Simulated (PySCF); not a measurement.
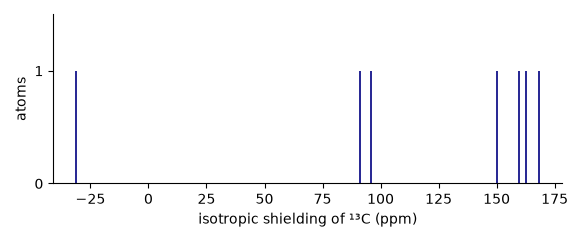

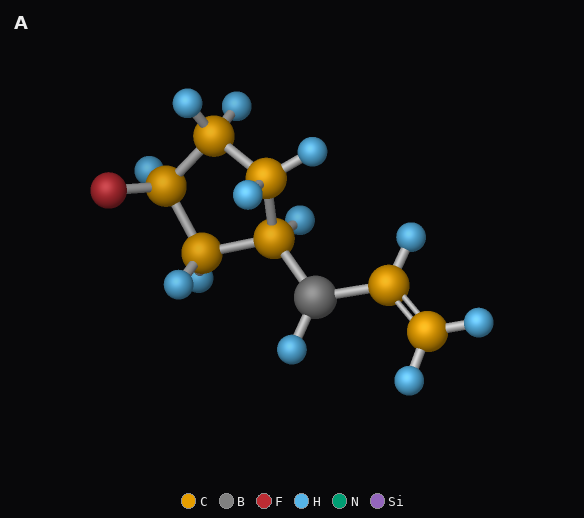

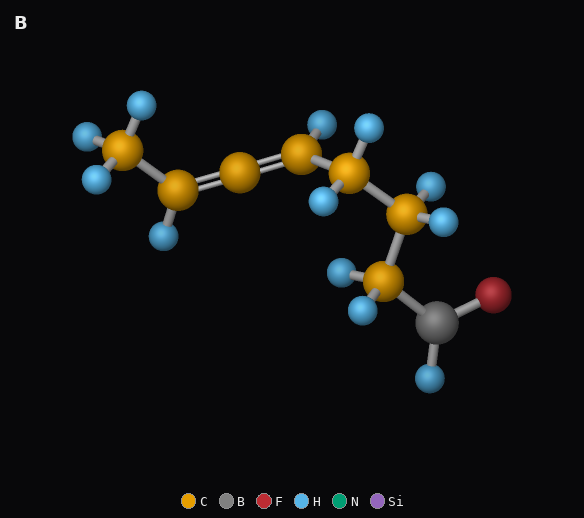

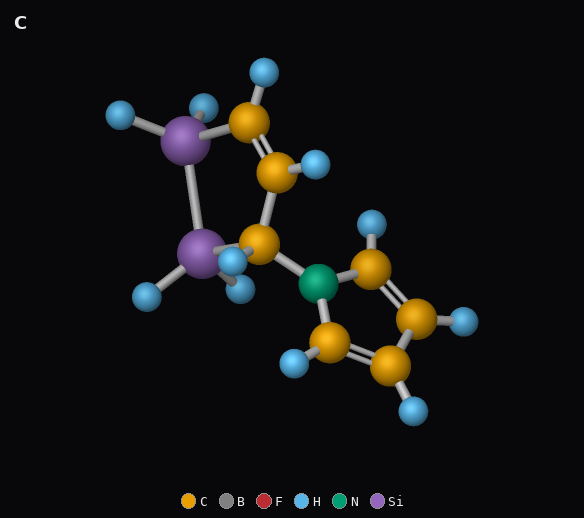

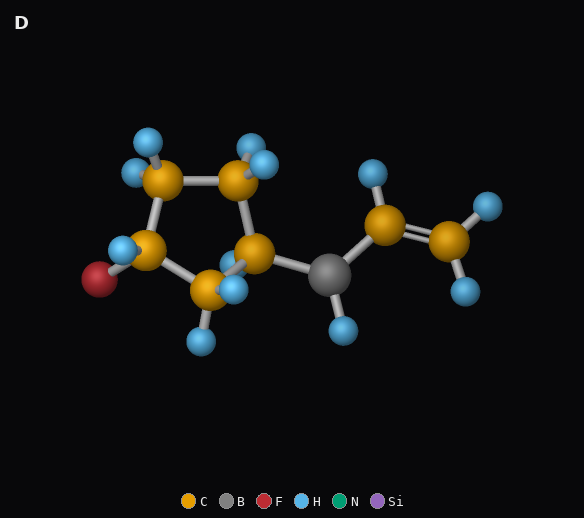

The sticks are computed shieldings of one of the molecules, for one fixed geometry (GFN2-xTB) with near-equal lines merged to their mean. Low shielding means a high chemical shift. Method: GIAO PBE0/pcSseg-1 NMR shielding, non-relativistic, gas phase (PySCF 2.14.0).

### Which molecule gives this pattern?

B, `CC=C=CCCCBF`. Its 7 C atoms give lines at −31.1, 91.0, 95.9, 150.4, 159.7, 162.5, 168.2 ppm.

The geometry is semi-empirical. Around B, Si such bond lengths and angles can be off by a tenth of an ångström or more and by several degrees, and values that hang on the shape move with them.

Timing: 4 timed runs behind this (PBE0/pcSseg-1 NMR shielding; inputs of 21 atoms) took 42 to 65 s of wall time each, on one thread of Arm Neoverse V1 or Arm Neoverse V2. The hosts were shared with other jobs.
